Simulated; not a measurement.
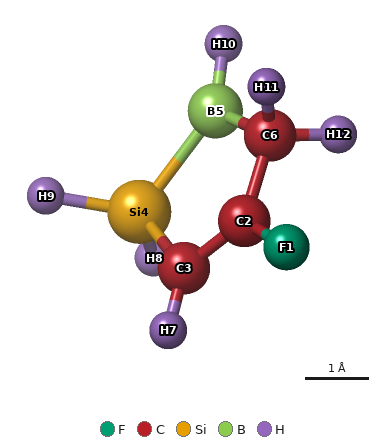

Fig. 1: The structure as given in the input (ball-and-stick view, seen at a tilt; atoms are numbered from 1 in the order of the input).

## C3H6BFSi: geometry relaxation

System: C3H6BFSi, SMILES FC1=C[SiH2]BC1.
Method: RKS PBE-D4/def2-SVP.

Figures and captions count atoms from 1; the log counts them from 0 in places.

Log:
```
The last accepted step is kept in [file] (removed where the run ends without a failure and the disk answers)
Engine: dft, aarch64-unknown-linux-gnu
Functional definition: PBE
  parameter kappa = 0.804
  parameter beta = 0.06672455060314922
  exchange = pbe_x(kappa = kappa, mu = beta*pi^2/3)
  correlation = pbe_c(beta = beta)
1320 factors; their error is unknown
mean field evaluation 1: about -14449.1613 eV, gradient 6.1e1 eV
mean field evaluation 2: about -14433.9387 eV, gradient 9.1e1 eV
mean field evaluation 4: about -14458.6110 eV, gradient 9.8e0 eV
mean field evaluation 8: about -14458.8512 eV, gradient 1.8e-1 eV
mean field evaluation 16: about -14458.7582 eV, gradient 2.5e-3 eV
mean field -14458.75816300 eV, -531.3495619919 hartree, gradient 4.2e-5 eV, S^2 0.000000; 0 other end points of the search recorded, 0 dependent functions left out
the calculation of the forces begins
reference -14458.75819833 eV, -531.3495632904 hartree; 26, 26 occupied and 92, 92 virtual orbitals, 1320 factors
relax step   1: F+E_penalty+E_count = -14459.04585523 eV  Δ(F+E_penalty+E_count) = +0.000e0 eV  max|allowed force component| = 1.766e-2 eV/Å  Δτ_max = 0.0000 Å  (30 SCF iters, accepted)
these checks for a lower state are left out or cut short: starts, cluster_reference, orbital_swaps, neighbouring_geometries, increment
1320 factors; their error is unknown
mean field -14458.75829892 eV, -531.3495669869 hartree, gradient 1.7e-5 eV, S^2 0.000000; 0 other end points of the search recorded, 0 dependent functions left out
the calculation of the forces begins
reference -14458.75833426 eV, -531.3495682855 hartree; 26, 26 occupied and 92, 92 virtual orbitals, 1320 factors
relax step   2: F+E_penalty+E_count = -14459.04599735 eV  Δ(F+E_penalty+E_count) = -1.421e-4 eV  max|allowed force component| = 1.622e-2 eV/Å  Δτ_max = 0.0056 Å  (23 SCF iters, accepted)
these checks for a lower state are left out or cut short: starts, cluster_reference, orbital_swaps, neighbouring_geometries, increment
1320 factors; their error is unknown
mean field evaluation 32: about -14458.7586 eV, gradient 1.9e-5 eV
mean field -14458.75860668 eV, -531.3495782969 hartree, gradient 1.9e-5 eV, S^2 0.000000; 0 other end points of the search recorded, 0 dependent functions left out
the calculation of the forces begins
reference -14458.75864203 eV, -531.3495795961 hartree; 26, 26 occupied and 92, 92 virtual orbitals, 1320 factors
relax step   3: F+E_penalty+E_count = -14459.04631958 eV  Δ(F+E_penalty+E_count) = -3.222e-4 eV  max|allowed force component| = 3.144e-2 eV/Å  Δτ_max = 0.0259 Å  (31 SCF iters, accepted)
these checks for a lower state are left out or cut short: starts, cluster_reference, orbital_swaps, neighbouring_geometries, increment
1320 factors; their error is unknown
mean field -14458.75874058 eV, -531.3495832178 hartree, gradient 1.9e-5 eV, S^2 0.000000; 0 other end points of the search recorded, 0 dependent functions left out
the calculation of the forces begins
reference -14458.75877593 eV, -531.3495845169 hartree; 26, 26 occupied and 92, 92 virtual orbitals, 1320 factors
relax step   4: F+E_penalty+E_count = -14459.04644333 eV  Δ(F+E_penalty+E_count) = -1.238e-4 eV  max|allowed force component| = 2.792e-2 eV/Å  Δτ_max = 0.0175 Å  (31 SCF iters, accepted)
these checks for a lower state are left out or cut short: starts, cluster_reference, orbital_swaps, neighbouring_geometries, increment
1320 factors; their error is unknown
mean field -14458.75884130 eV, -531.3495869189 hartree, gradient 1.9e-5 eV, S^2 0.000000; 0 other end points of the search recorded, 0 dependent functions left out
the calculation of the forces begins
reference -14458.75887665 eV, -531.3495882180 hartree; 26, 26 occupied and 92, 92 virtual orbitals, 1320 factors
relax step   5: F+E_penalty+E_count = -14459.04653544 eV  Δ(F+E_penalty+E_count) = -9.211e-5 eV  max|allowed force component| = 1.446e-2 eV/Å  Δτ_max = 0.0099 Å  (32 SCF iters, accepted)
these checks for a lower state are left out or cut short: starts, cluster_reference, orbital_swaps, neighbouring_geometries, increment
1320 factors; their error is unknown
mean field -14458.75886578 eV, -531.3495878188 hartree, gradient 1.3e-5 eV, S^2 0.000000; 0 other end points of the search recorded, 0 dependent functions left out
the calculation of the forces begins
reference -14458.75890113 eV, -531.3495891178 hartree; 26, 26 occupied and 92, 92 virtual orbitals, 1320 factors
relax step   6: F+E_penalty+E_count = -14459.04655405 eV  Δ(F+E_penalty+E_count) = -1.861e-5 eV  max|allowed force component| = 6.320e-3 eV/Å  Δτ_max = 0.0038 Å  (23 SCF iters, accepted)
these checks for a lower state are left out or cut short: starts, cluster_reference, orbital_swaps, neighbouring_geometries, increment
1320 factors; their error is unknown
mean field -14458.75886831 eV, -531.3495879115 hartree, gradient 1.1e-5 eV, S^2 0.000000; 0 other end points of the search recorded, 0 dependent functions left out
the calculation of the forces begins
reference -14458.75890365 eV, -531.3495892105 hartree; 26, 26 occupied and 92, 92 virtual orbitals, 1320 factors
relax step   7: F+E_penalty+E_count = -14459.04655683 eV  Δ(F+E_penalty+E_count) = -2.778e-6 eV  max|allowed force component| = 2.314e-3 eV/Å  Δτ_max = 0.0010 Å  (22 SCF iters, accepted)
1320 factors; their error is unknown
mean field evaluation 64: about -14457.7134 eV, gradient 2.2e1 eV
```

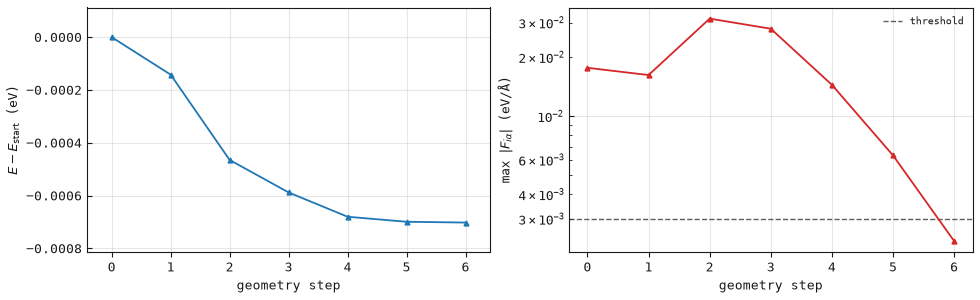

Fig. 2: Progress of the relaxation, step by step (the first geometry is step 0 here and step 1 in the log).

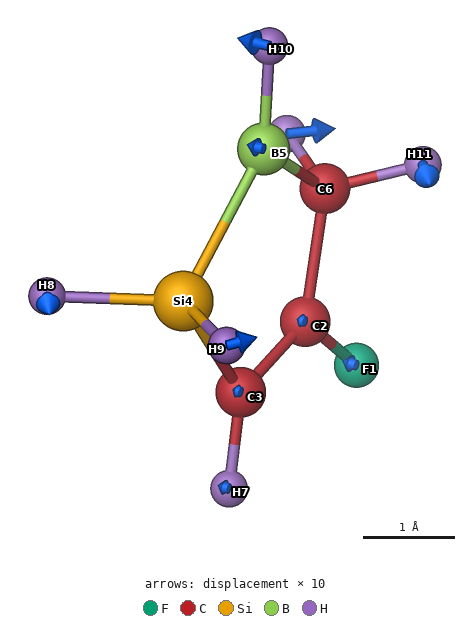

Fig. 3: The starting structure with the displacements as blue arrows, magnified 10 times (ball-and-stick view, seen at a tilt). The two geometries are laid on each other by the best rigid fit. Over 6 geometry steps the energy falls by 0.001 eV. The largest force component goes from 0.018 to 0.0023 eV/Å. The atom that moves furthest after the best rigid fit is H12 (0.058 Å). Largest moves by element: H 0.058 Å, B 0.023 Å, F 0.019 Å, C 0.012 Å, Si 0.002 Å. (Atoms are counted from 1 in the order of the input.)

```
mean field -14458.75886831 eV, -531.3495879115 hartree, gradient 1.1e-5 eV, S^2 0.000000; 1 other end points of the search recorded, 0 dependent functions left out
the calculation of the forces begins
reference -14458.75890365 eV, -531.3495892105 hartree; 26, 26 occupied and 92, 92 virtual orbitals, 1320 factors
Total energy: -14459.04659218 eV, -531.3601615688 hartree
Atom 0 at     1.448777    -2.145532    -0.383145 Å, force     0.000993    -0.001329    -0.000726 eV/Å
Atom 1 at     0.721702    -1.046524    -0.091723 Å, force    -0.001395     0.000944     0.001385 eV/Å
Atom 2 at     0.580181    -0.586133     1.173861 Å, force     0.001411    -0.000300    -0.000231 eV/Å
Atom 3 at    -0.493539     0.953768     1.195931 Å, force    -0.000949     0.001384     0.000913 eV/Å
Atom 4 at    -0.733375     0.885441    -0.821766 Å, force    -0.000178    -0.002030    -0.000446 eV/Å
Atom 5 at     0.084331    -0.378765    -1.284812 Å, force    -0.000023     0.001598    -0.002314 eV/Å
Atom 6 at     1.070540    -1.117756     2.003387 Å, force    -0.000289    -0.000254    -0.000210 eV/Å
Atom 7 at    -1.756335     0.799773     2.011807 Å, force     0.000260     0.000058    -0.000493 eV/Å
Atom 8 at     0.213441     2.177459     1.731414 Å, force    -0.000034    -0.000368    -0.000438 eV/Å
Atom 9 at    -1.336597     1.587155    -1.608280 Å, force     0.000565     0.000176     0.000309 eV/Å
Atom 10 at     0.850077    -0.095029    -2.048038 Å, force    -0.000902    -0.000330     0.001357 eV/Å
Atom 11 at    -0.572203    -1.089257    -1.844736 Å, force     0.000542     0.000451     0.000895 eV/Å
Dipole moment:    -0.059594     0.042040    -0.212137 e Å
```

Trajectory as extended XYZ (Å, eV, eV/Å), 7 frames, from step=1 to step=7:
```
12
Properties=species:S:1:pos:R:3:forces:R:3 step=1 energy=-14459.04586
F     1.4648   -2.1349   -0.3849   -0.0078   0.0068  -0.0017
C     0.7313   -1.0400   -0.0926   -0.0016  -0.0087  -0.0172
C     0.5899   -0.5801    1.1730    0.0009   0.0099   0.0020
Si   -0.4948    0.9524    1.1961   -0.0049  -0.0042  -0.0033
B    -0.7149    0.8982   -0.8244    0.0028   0.0021   0.0011
C     0.0824   -0.3797   -1.2844   -0.0072  -0.0177   0.0077
H     1.0836   -1.1099    2.0017   -0.0031   0.0013  -0.0004
H    -1.7709    0.7759    1.9868    0.0009   0.0005   0.0048
H     0.1903    2.1752    1.7596    0.0043   0.0033  -0.0013
H    -1.3015    1.6108   -1.6138    0.0005   0.0012   0.0028
H     0.8307   -0.1394   -2.0779    0.0023   0.0093   0.0058
H    -0.6139   -1.0838   -1.8052    0.0129  -0.0038  -0.0002
12
Properties=species:S:1:pos:R:3:forces:R:3 step=2 energy=-14459.04600
F     1.4629   -2.1360   -0.3850   -0.0070   0.0012   0.0002
C     0.7297   -1.0410   -0.0928    0.0074   0.0019  -0.0061
C     0.5894   -0.5798    1.1726   -0.0022   0.0007   0.0010
Si   -0.4951    0.9527    1.1960   -0.0024  -0.0051  -0.0003
B    -0.7169    0.8966   -0.8241    0.0051   0.0068  -0.0016
C     0.0824   -0.3800   -1.2846   -0.0159  -0.0162   0.0057
H     1.0826   -1.1097    2.0016   -0.0005   0.0005   0.0005
H    -1.7694    0.7771    1.9899    0.0016   0.0015   0.0030
H     0.1918    2.1757    1.7571    0.0019   0.0017  -0.0028
H    -1.3031    1.6100   -1.6130   -0.0018  -0.0010   0.0007
H     0.8327   -0.1356   -2.0748    0.0026   0.0089   0.0027
H    -0.6099   -1.0853   -1.8089    0.0110  -0.0009  -0.0027
12
Properties=species:S:1:pos:R:3:forces:R:3 step=3 energy=-14459.04632
F     1.4531   -2.1419   -0.3853    0.0122  -0.0065   0.0034
C     0.7261   -1.0434   -0.0932   -0.0138   0.0010   0.0314
C     0.5861   -0.5814    1.1722    0.0052  -0.0115  -0.0037
Si   -0.4962    0.9523    1.1962    0.0054   0.0087   0.0044
B    -0.7249    0.8909   -0.8227    0.0007   0.0021  -0.0030
C     0.0827   -0.3805   -1.2846   -0.0166   0.0044  -0.0186
H     1.0777   -1.1116    2.0017    0.0029  -0.0037   0.0025
H    -1.7630    0.7849    2.0042    0.0058   0.0017  -0.0052
H     0.1992    2.1786    1.7418   -0.0034  -0.0069  -0.0013
H    -1.3141    1.6038   -1.6096   -0.0047  -0.0055  -0.0047
H     0.8413   -0.1162   -2.0610   -0.0031   0.0036  -0.0047
H    -0.5910   -1.0908   -1.8257    0.0094   0.0126  -0.0006
12
Properties=species:S:1:pos:R:3:forces:R:3 step=4 energy=-14459.04644
F     1.4505   -2.1436   -0.3845    0.0005  -0.0174   0.0028
C     0.7208   -1.0470   -0.0920    0.0253   0.0262   0.0180
C     0.5828   -0.5842    1.1733   -0.0046  -0.0121  -0.0056
Si   -0.4948    0.9527    1.1959   -0.0054   0.0093   0.0083
B    -0.7312    0.8872   -0.8221    0.0119  -0.0003  -0.0017
C     0.0829   -0.3800   -1.2844   -0.0279  -0.0048  -0.0212
H     1.0752   -1.1140    2.0027    0.0008  -0.0023   0.0003
H    -1.7585    0.7929    2.0100    0.0035   0.0019  -0.0038
H     0.2069    2.1786    1.7345   -0.0019  -0.0077  -0.0026
H    -1.3254    1.5958   -1.6092   -0.0053  -0.0053  -0.0014
H     0.8471   -0.1030   -2.0516   -0.0043  -0.0012   0.0048
H    -0.5792   -1.0907   -1.8387    0.0075   0.0138   0.0020
12
Properties=species:S:1:pos:R:3:forces:R:3 step=5 energy=-14459.04653
F     1.4494   -2.1445   -0.3836    0.0037  -0.0103   0.0003
C     0.7217   -1.0462   -0.0919    0.0050   0.0077   0.0107
C     0.5814   -0.5848    1.1736   -0.0047  -0.0090  -0.0048
Si   -0.4939    0.9537    1.1958    0.0012   0.0055   0.0075
B    -0.7326    0.8861   -0.8220    0.0031  -0.0026  -0.0037
C     0.0837   -0.3794   -1.2848   -0.0085   0.0031  -0.0145
H     1.0713   -1.1165    2.0034    0.0029   0.0007  -0.0010
H    -1.7571    0.7973    2.0110    0.0019   0.0013  -0.0025
H     0.2121    2.1773    1.7337   -0.0041  -0.0028  -0.0036
H    -1.3332    1.5897   -1.6089   -0.0011  -0.0011   0.0002
H     0.8489   -0.0979   -2.0496   -0.0057  -0.0012   0.0054
H    -0.5746   -1.0903   -1.8428    0.0063   0.0088   0.0060
12
Properties=species:S:1:pos:R:3:forces:R:3 step=6 energy=-14459.04655
F     1.4489   -2.1455   -0.3833    0.0025  -0.0020  -0.0004
C     0.7219   -1.0465   -0.0918   -0.0039   0.0003   0.0022
C     0.5803   -0.5862    1.1739    0.0035   0.0005   0.0006
Si   -0.4934    0.9537    1.1961   -0.0031   0.0036  -0.0014
B    -0.7332    0.8856   -0.8216    0.0013  -0.0024  -0.0012
C     0.0843   -0.3788   -1.2847   -0.0010   0.0023  -0.0063
H     1.0710   -1.1176    2.0034   -0.0008  -0.0010  -0.0003
H    -1.7569    0.7997    2.0110    0.0018  -0.0003   0.0005
H     0.2131    2.1777    1.7317   -0.0003  -0.0022  -0.0001
H    -1.3362    1.5875   -1.6081    0.0004  -0.0001   0.0005
H     0.8498   -0.0955   -2.0484   -0.0027  -0.0008   0.0033
H    -0.5727   -1.0893   -1.8443    0.0024   0.0021   0.0027
12
Properties=species:S:1:pos:R:3:forces:R:3 step=7 energy=-14459.04656
F     1.4488   -2.1455   -0.3831    0.0010  -0.0013  -0.0007
C     0.7217   -1.0465   -0.0917   -0.0014   0.0009   0.0014
C     0.5802   -0.5861    1.1739    0.0014  -0.0003  -0.0002
Si   -0.4935    0.9538    1.1959   -0.0009   0.0014   0.0009
B    -0.7334    0.8854   -0.8218   -0.0002  -0.0020  -0.0004
C     0.0843   -0.3788   -1.2848    0.0000   0.0016  -0.0023
H     1.0705   -1.1178    2.0034   -0.0003  -0.0003  -0.0002
H    -1.7563    0.7998    2.0118    0.0003   0.0001  -0.0005
H     0.2134    2.1775    1.7314    0.0000  -0.0004  -0.0004
H    -1.3366    1.5872   -1.6083    0.0006   0.0002   0.0003
H     0.8501   -0.0950   -2.0480   -0.0009  -0.0003   0.0014
H    -0.5722   -1.0893   -1.8447    0.0005   0.0005   0.0009
```

The run was set up as follows.

The input:
```yaml
crystal:
  periodic: [false, false, false]
  atoms:
    - { symbol: F, position_ang: [1.464835, -2.134902, -0.384855] }
    - { symbol: C, position_ang: [0.731303, -1.040043, -0.092643] }
    - { symbol: C, position_ang: [0.589904, -0.580091, 1.172969] }
    - { symbol: Si, position_ang: [-0.494798, 0.952412, 1.196059] }
    - { symbol: B, position_ang: [-0.71493, 0.898168, -0.824446] }
    - { symbol: C, position_ang: [0.082435, -0.379678, -1.284419] }
    - { symbol: H, position_ang: [1.083584, -1.109942, 2.001719] }
    - { symbol: H, position_ang: [-1.77086, 0.775923, 1.986776] }
    - { symbol: H, position_ang: [0.190259, 2.175151, 1.759621] }
    - { symbol: H, position_ang: [-1.30146, 1.610812, -1.613816] }
    - { symbol: H, position_ang: [0.830651, -0.139402, -2.077879] }
    - { symbol: H, position_ang: [-0.613922, -1.083808, -1.805185] }
basis:
  gaussian: { orbitals: def2-SVP }
hamiltonian:
  xc: pbe
  dispersion: d4
output:
  forces: true
relax:
  f_tol: 0.003
  max_steps: 120
```

Run as:
```bash
dft run input.yaml --threads 1 --pin off --max-ram 2560MiB --backend cpu --events-out ev --progress --plain --runs-dir out
```

Summary:

| quantity | value |
| --- | --- |
| outcome | converged |
| total energy | −14459.0466 eV |
| mean-field energy | −14458.7589 eV |
| largest force (length of the vector) at the end | 0.003 eV/Å |
| hardware | 1 thread of Arm Neoverse V1, 24 GiB of memory available, shared host |
| wall time | 40 s |
| peak memory | 0.15 GiB |
